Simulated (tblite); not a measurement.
**Frequency calculation of C₂H₆PSi (charge −1)**

System: C₂H₆PSi, charge −1, SMILES C=C[P-][SiH3].
Method: GFN2-xTB, R-SCC (tblite 0.8.0).

The geometry was optimised with GFN2-xTB.

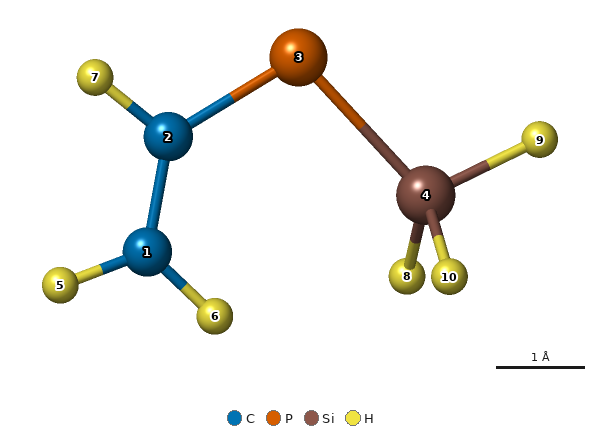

*The structure (ball-and-stick view, seen at a tilt; atoms are numbered from 1 in the order of the input).*

Bond lengths as drawn: C–C 1.34 Å, C–H 1.08 to 1.09 Å, C–P 1.77 Å, H–Si 1.47 to 1.48 Å and P–Si 2.16 Å.

The input (script.py)
```python
"""GFN2-xTB harmonic vibrations"""
import json
import numpy as np
from tblite.interface import Calculator
from tblite.interface import symbols_to_numbers
from ase.data import atomic_masses

symbols = list(map(str, np.loadtxt("geom.xyz", skiprows=2, usecols=0, dtype=str, ndmin=1)))
numbers = np.array(symbols_to_numbers(symbols))
positions = np.loadtxt("geom.xyz", skiprows=2, usecols=(1, 2, 3), ndmin=2) / 0.529177210903

calc = Calculator("GFN2-xTB", numbers, positions, charge=-1, uhf=0)
calc.set("verbosity", 0)
calc.set("accuracy", 0.01)
sp = calc.singlepoint()
h = 0.005  # bohr
n = positions.size
H, D = np.zeros((n, n)), np.zeros((n, 3))
for a in range(n):
    g, d = [], []
    for sign in (1, -1):
        x = positions.ravel().copy()
        x[a] += sign * h
        calc.update(x.reshape(-1, 3))
        y = calc.singlepoint()
        g.append(y.get('gradient').ravel())
        d.append(y.get('dipole'))
    H[a], D[a] = (g[0] - g[1]) / (2 * h), (d[0] - d[1]) / (2 * h)
mass = np.repeat(atomic_masses[numbers], 3)
H = (H + H.T) / 2 / np.sqrt(np.outer(mass, mass))
# project out translations and rotations
com = positions - atomic_masses[numbers] @ positions / atomic_masses[numbers].sum()
T = [np.tile(v, len(numbers)) for v in np.eye(3)] + [np.cross(com, v).ravel() for v in np.eye(3)]
U, sv, _ = np.linalg.svd((np.array(T) * np.sqrt(mass)).T)
Q = U[:, (sv > 1e-3 * sv.max()).sum():]
w, V = np.linalg.eigh(Q.T @ H @ Q)
freq = np.sign(w) * np.sqrt(np.abs(w)) * 5140.487
inten = (((Q @ V).T / np.sqrt(mass)) @ D) ** 2
inten = inten.sum(axis=1) * 974.88
print(f"E = {sp.get('energy'):.8f} Eh, max gradient {np.abs(sp.get('gradient')).max():.2e} Eh/bohr")
print("mode   frequency/cm^-1   IR/(km/mol)")
for i, (v, s) in enumerate(zip(freq, inten), 1):
    print(f"{i:4d} {v:14.2f} {s:14.3f}")
zpe = freq[freq > 0].sum() / 2 / 219474.63
print(f"imaginary modes: {(freq < -10).sum()}, zero-point energy {zpe:.6f} Eh = {zpe * 627.5095:.4f} kcal/mol")
out = {k: np.asarray(sp.get(k)).tolist() for k in ("energy", "gradient", "charges", "dipole", "orbital-energies", "orbital-occupations")}
out.update(symbols=symbols, positions=(positions * 0.529177210903).tolist(), frequencies=freq.tolist(), intensities=inten.tolist(), zpe=zpe)
json.dump(out, open("results.json", "w"))
```

File geom.xyz
```
10

C     -0.664077     0.615265    -1.389689
C      0.584824     0.929921    -1.027036
P      1.550229     0.442997     0.370157
Si     0.199226    -0.858364     1.447411
H     -1.099979     1.016187    -2.296930
H     -1.287663    -0.041713    -0.806619
H      1.147575     1.601942    -1.674234
H     -0.266077    -2.089984     0.768799
H      0.899674    -1.339037     2.650045
H     -1.063722    -0.277215     1.958096
```

Hardware: 1 thread of Intel Xeon @ 2.50GHz (Skylake/Cascade Lake), 189 GiB of memory available, shared host.

Run as:
```bash
python script.py
```

What the program printed
```
E = -11.74821066 Eh, max gradient 3.02e-05 Eh/bohr
mode   frequency/cm^-1   IR/(km/mol)
   1         133.81          1.003
   2         161.12          1.746
   3         169.26          1.376
   4         386.88          4.044
   5         502.47         75.026
   6         519.44         41.169
   7         530.57          0.212
   8         584.26          6.218
   9         723.50         10.256
  10         749.10         34.993
  11         822.45        740.685
  12         832.91        167.174
  13         874.78        146.592
  14         965.33          6.418
  15        1025.29          5.684
  16        1284.66         11.980
  17        1405.61         68.352
  18        1593.08        131.072
  19        2029.00        550.233
  20        2065.89        335.920
  21        2132.15        363.220
  22        2945.91         73.709
  23        3004.48        197.801
  24        3096.53         72.221
imaginary modes: 0, zero-point energy 0.065015 Eh = 40.7978 kcal/mol
```

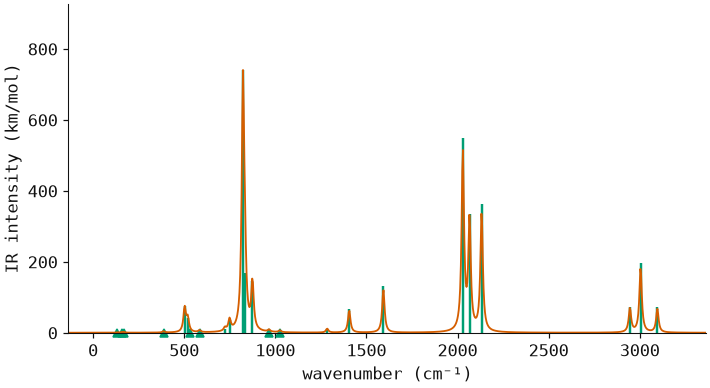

*Harmonic infrared spectrum, unscaled: sticks (degenerate modes added up, dark ones marked on the axis) with a Lorentzian envelope of 16 cm⁻¹ full width, scaled to the tallest stick.*

24 modes from 134 to 3097 cm⁻¹, none imaginary. The strongest line is at 822 cm⁻¹ (741 km/mol).

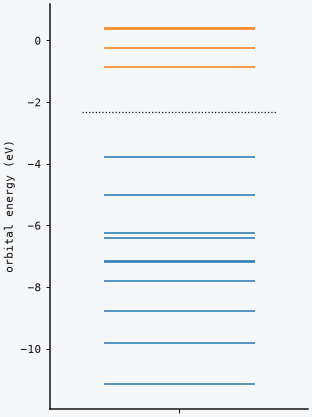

*Orbital energies near the frontier; the dotted line parts filled from empty levels, and levels within 0.02 eV of each other stand side by side.*

Highest filled −3.78 eV, lowest empty −0.86 eV, 2.92 eV apart.

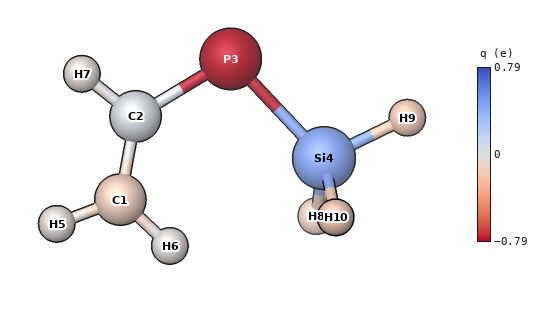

*Mulliken charges, as the colour of each atom (ball-and-stick view, seen on its broad side; atoms are numbered from 1 in the order of the input).*

By element: C −0.13 to +0.03, P −0.76, Si +0.45 and H −0.19 to −0.02 e.

Summary

- outcome: converged
- total energy: −11.748211 hartree
- basis functions: 32
- largest force: 0.002 eV/Å
- HOMO: −3.78 eV
- LUMO: −0.86 eV
- zero-point energy: 0.065015 hartree
- wavenumbers, lowest and highest: 134 and 3097 cm⁻¹
- wall time: 2.1 s
- peak memory: 0.067 GiB
